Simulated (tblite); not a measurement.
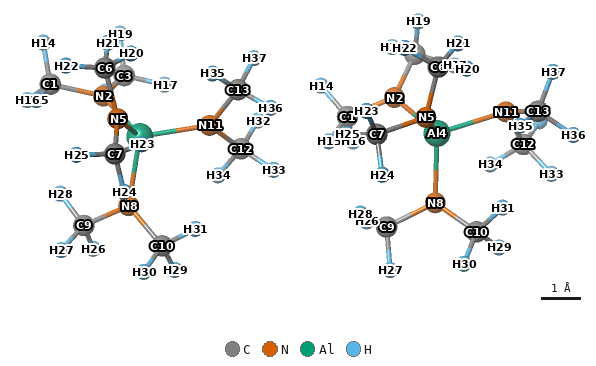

Two geometries of C8H24AlN4 (charge −1), drawn at one scale. One is the start of a relaxation, the other its converged end. A ball-and-stick model, seen at a tilt.

Level of theory: tblite, GFN2-xTB geometry optimisation, gas phase. 

Question: Which of the two is the end point?

Answer: The left one is the relaxed one. H23 moves most after the best rigid fit: 2.16 Å. Largest moves by element: H 2.16 Å, C 1.19 Å, N 0.43 Å, Al 0.09 Å. Some distances before and after: Al4–N11 1.933 → 1.865 Å, C1–N2 1.382 → 1.433 Å, C3–H17 1.135 → 1.087 Å, C1–H16 1.142 → 1.109 Å. Bond angles that change, for instance: Al4–N11–C12 105.8° → 124.5°, Al4–N11–C13 113.4° → 123.8°, Al4–N8–C10 114.5° → 124.6°. Among other motions, groups turn about N2–C3 by about 50°, N2–Al4 by about 40°, C1–N2 by about 25°. The energy falls by 49.8 kcal/mol in 286 geometry steps. Cost: 3.7 s on 2 threads of AMD EPYC 9R45 96-Core Processor, on a shared host.
